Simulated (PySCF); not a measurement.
## Electronic structure of C$_{2}$H$_{6}$N$_{2}$Si in real space

The calculation's input:

```
{"job": {"kind": "uv", "xc": "wB97X-D", "basis": "def2-SVPD", "nstates": 8, "ntriplets": 3}, "charge": 0, "multiplicity": 1}
N      2.001173    -0.086767    -0.020304
Si     0.401117    -0.635892    -0.333313
C     -0.935591     0.746683    -0.467970
C     -1.472978     0.043393     0.733691
N     -0.711634    -0.931062     1.050052
H      2.167005     0.447394     0.818111
H      2.759988    -0.729145    -0.171733
H      0.423301    -1.668923    -1.351945
H     -1.621785     0.758398    -1.312004
H     -0.634219     1.770625    -0.259001
H     -2.370953     0.287967     1.288450
```

Launched as:

```sh
OMP_NUM_THREADS=1 python probes_run.py task.json out
```

Geometry: GFN2-xTB.

Method: PySCF, wB97X-D/def2-SVPD, SCF density, gas phase.

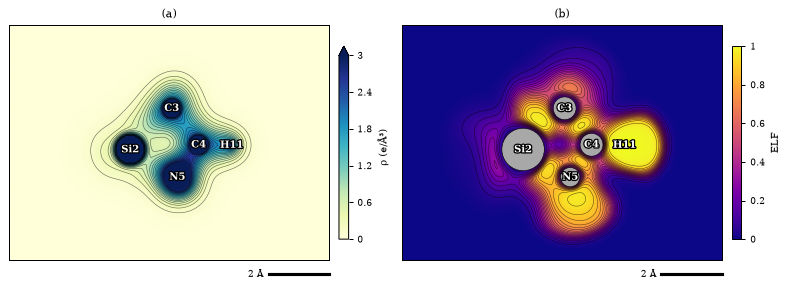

Figure 1. (a) total electron density; (b) ELF on the plane of atoms N5, C4 and H11. Grey discs cover the atomic cores in the ELF map.

What does the map show?

Answer.
- Atoms in the plane: Si, C, N and H.
- C–N (1.28 Å): the density is about 2.8 e/Å³ at the midpoint; the ELF peaks at about 0.90 between the atoms, as expected for a covalent bond.
- C–C (1.49 Å): ρ is about 1.8 e/Å³ halfway; the ELF peaks at about 0.95 between the atoms; localised, covalent bonding.
- C–Si (1.93 Å): ρ at the midpoint is about 0.87 e/Å³; the ELF peaks at about 0.95 between the atoms: a covalent bond.
- Si–N (1.80 Å): ρ at the midpoint is about 1 e/Å³; the ELF peaks at about 0.90 between the atoms (a shared but strongly polarised pair).
- C–H (1.08 Å): ρ is about 2 e/Å³ halfway; the ELF climbs to about 1 towards the hydrogen, as it does in any bond to H (an ordinary covalent bond to hydrogen).
- The ELF also peaks beside N5, away from the bonds: lone-pair regions.

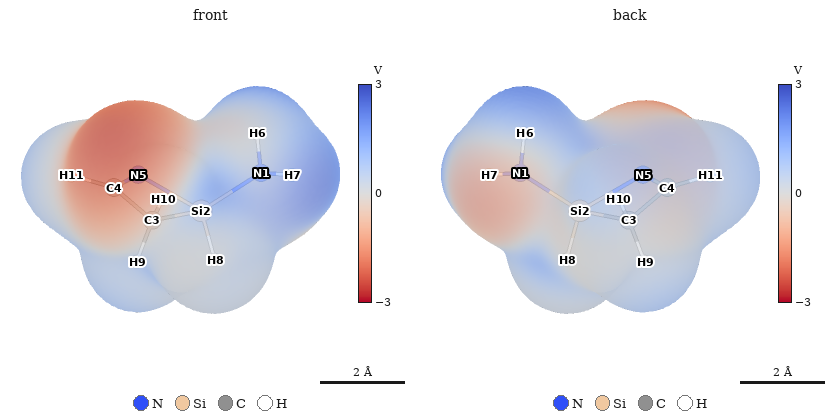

Figure 2. The molecular electrostatic potential painted on the density surface at 0.002 e/bohr³, seen from the front and from behind; red is negative and blue positive.

Where is the surface potential most negative and most positive?

Answer. The most negative region (about −2.2 V, or −51 kcal/mol for a unit charge) lies over N5, the most positive (about +1.8 V, or +42 kcal/mol for a unit charge) over H6 and H7. N5 is a likely acceptor of a hydrogen bond.

How polar is the molecule by this calculation?

Answer. Its dipole moment is 1.79 D.

The TDDFT wB97X-D/def2-SVPD run behind this (11 atoms in its input) needed 19 s of wall time on one thread of Arm Neoverse V2, with a peak memory of 0.65 GiB. The host was shared with other jobs.
